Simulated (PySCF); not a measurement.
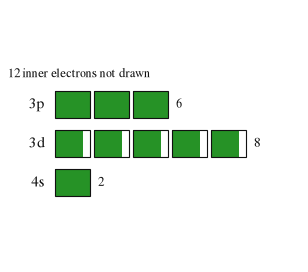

The outer shells of the nominal configuration: a box for each of the 2l + 1 orbitals, shaded by the share of the shell that is filled, with the electron count at the right.

Run report: Ni, atomic calculation

Ni, configuration 1s2 2s2 2p6 3s2 3p6 3d8 4s2, multiplicity 3. Computed at this level: unrestricted BP86, aug-cc-pVTZ-DK, spin-free X2C-1e, Gaussian nucleus (PySCF).

Key numbers:

| quantity | value |
| --- | --- |
| outcome | converged |
| total energy | −1520.8218 hartree |
| ⟨S²⟩ | 2.003 |
| ⟨L²⟩ | 12.01 |
| SCF iterations | 7 |
| hardware | 1 CPU thread, shared host |
| CPU time | 2.7 s (integrals apart) |

Remarks:

The driver held the occupations shell by shell, and empty d levels lie below the filled 4s. The script shown fixes the counts by irreducible representation only, so by itself it can fall to another configuration.

The input:
```python
from pyscf import gto, scf, dft, mp, cc
import basis_set_exchange as bse
mol = gto.M(atom="Ni 0 0 0", charge=0, spin=2, symmetry="D2h",
            basis=gto.basis.parse(bse.get_basis("aug-cc-pVTZ-DK", elements=["Ni"], fmt="nwchem")),
            nucmod="G")
mf = dft.UKS(mol, xc="B88,P86").sfx2c1e()
mf.irrep_nelec = {'Ag': (6, 4), 'B1g': (1, 1), 'B2g': (1, 1), 'B3g': (1, 1), 'B1u': (2, 2), 'B2u': (2, 2), 'B3u': (2, 2)}
mf.kernel()
```

The script is an equivalent of what the driver set up; the driver started from orbitals of its own, so the log can be shorter than this script's would be, and it computed the properties (radii, ⟨L²⟩, response) afterwards. It held the occupations shell by shell, which the script's counts by irreducible representation don't always enforce.

Log (extracts):
```
damping factor = 0
level_shift factor = 0
DIIS = <class 'pyscf.scf.diis.CDIIS'>
diis_start_cycle = 1
diis_space = 10
diis_damp = 0
SCF conv_tol = 1e-09
SCF conv_tol_grad = None
number electrons alpha = 15  beta = 13
XC functionals = B88,P86
    A. D. Becke.,  Phys. Rev. A 38, 3098 (1988)
    J. P. Perdew.,  Phys. Rev. B 33, 8822 (1986)
cycle= 1 E= -1520.80888255316  delta_E= -0.0178  |g|= 0.269  |ddm|= 0.847
cycle= 2 E= -1520.76407135531  delta_E= 0.0448  |g|= 0.61  |ddm|= 0.394
cycle= 3 E= -1520.82158513098  delta_E= -0.0575  |g|= 0.0293  |ddm|= 0.277
cycle= 4 E= -1520.82177217184  delta_E= -0.000187  |g|= 0.00246  |ddm|= 0.0217
cycle= 5 E= -1520.82177359455  delta_E= -1.42e-06  |g|= 0.000114  |ddm|= 0.00216
cycle= 6 E= -1520.82177359858  delta_E= -4.03e-09  |g|= 3.59e-06  |ddm|= 0.000124
cycle= 7 E= -1520.82177359858  delta_E= -6.82e-12  |g|= 5.88e-08  |ddm|= 9.01e-06
converged SCF energy = -1520.82177359858  <S^2> = 2.0026813  2S+1 = 3.001787
```

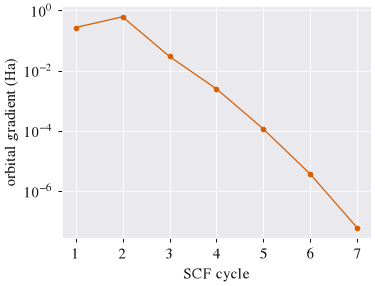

Convergence: orbital gradient against the SCF cycle. The residual comes down, with one marked jump up, by a factor of about 2, at step 2. It goes from 0.27 to 5.9×10⁻⁸ in 7 steps.

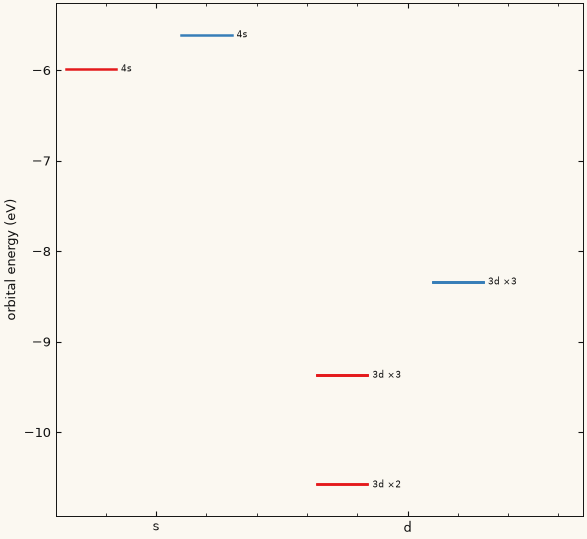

Orbital energies of the mean field, from the top down to −10.6 eV, by angular momentum, α spin at the left of each column and β at the right; ×n counts the orbitals under one label. Empty levels that the record names by l alone aren't drawn. The highest filled orbital is 4s β at −5.61 eV, the lowest empty one d β at −6.96 eV.
